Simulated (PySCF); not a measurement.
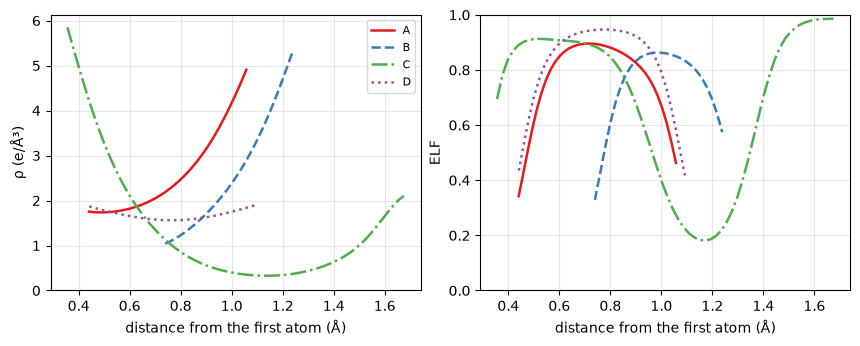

C2H7BrO2Si2···CH4O···CH4O···CH4O. Total electron density and ELF along straight lines between neighbouring atoms. The curves leave out the atomic cores.

Geometry: GFN2-xTB.

All numbers below come from PBE0-D3(BJ)/def2-SVP, SCF density, gas phase (PySCF 2.14.0).

Input

```
{"job": {"kind": "inter", "xc": "PBE0", "basis": "def2-SVP", "disp": "d3bj", "pairs": true}, "charge": 0, "multiplicity": 1, "parts": [{"atoms": "0-13", "charge": 0, "multiplicity": 1}, {"atoms": "14-19", "charge": 0, "multiplicity": 1}, {"atoms": "20-25", "charge": 0, "multiplicity": 1}, {"atoms": "26-31", "charge": 0, "multiplicity": 1}]}
O     -0.840172     1.079963     2.616210
Si     0.140208     0.154249     1.757774
C     -0.481211    -1.567059     1.231613
C      0.136108    -1.890809    -0.135937
Si     0.320873    -0.228327    -1.028303
Br     2.313302    -0.036975    -1.955164
O      0.287611     0.798899     0.229325
H     -1.807985     0.931967     2.716694
H      1.460130     0.232393     2.353978
H     -1.568023    -1.522834     1.116582
H     -0.270200    -2.360885     1.948222
H      1.121602    -2.343725     0.005363
H     -0.465425    -2.618945    -0.680477
H     -0.674442     0.214605    -1.982999
C     -3.763858    -0.599342     3.391948
O     -3.445291     0.581523     2.690737
H     -3.082516    -1.415675     3.134143
H     -3.666038    -0.378522     4.453633
H     -4.791561    -0.912448     3.187588
H     -3.513769     0.408344     1.723381
C     -2.089099     3.602416     0.707093
O     -1.828224     2.565956    -0.218480
H     -1.367311     4.415355     0.592690
H     -3.086587     3.979625     0.486507
H     -2.057429     3.233269     1.734675
H     -0.968419     2.169441    -0.002136
C     -4.421979     0.304154    -0.808262
O     -3.270998     0.271954     0.004864
H     -4.155515     0.379697    -1.865827
H     -4.961422    -0.629157    -0.645043
H     -5.071360     1.144171    -0.544211
H     -2.774884     1.112651    -0.129622
```

Command:

```sh
OMP_NUM_THREADS=1 python cluster_run.py task.json out
```

Question: Which curve belongs to which contact (C–C, C–O, O–H and Si–O)? The first atom named is at distance zero.

Answer: Curve A: C–O (1.41 Å): the density is about 2.1 e/Å³ at the midpoint, with its minimum of 1.7 e/Å³ about 0.5 Å from C; the ELF peaks at about 0.90 between the atoms: a shared but strongly polarised pair. Curve B: Si–O (1.60 Å): ρ at the midpoint is about 1.2 e/Å³; the ELF peaks at about 0.85 between the atoms (a short, strongly polar bond). Curve C: O16···H8 (1.67 Å): the density falls to about 0.33 e/Å³ on the way; the ELF dips to about 0.20 between them; by its geometry a hydrogen bond between the two molecules, with no shared pair. Curve D: C–C (1.53 Å): the density is about 1.6 e/Å³ at the midpoint; the ELF peaks at about 0.95 between the atoms; localised, covalent bonding.

Time and hardware: the PySCF run behind this (32 atoms in its input) took 6.3 min of wall time on one thread of Arm Neoverse V1, with a peak memory of 1.5 GiB. The host was shared with other jobs, which can slow a run.
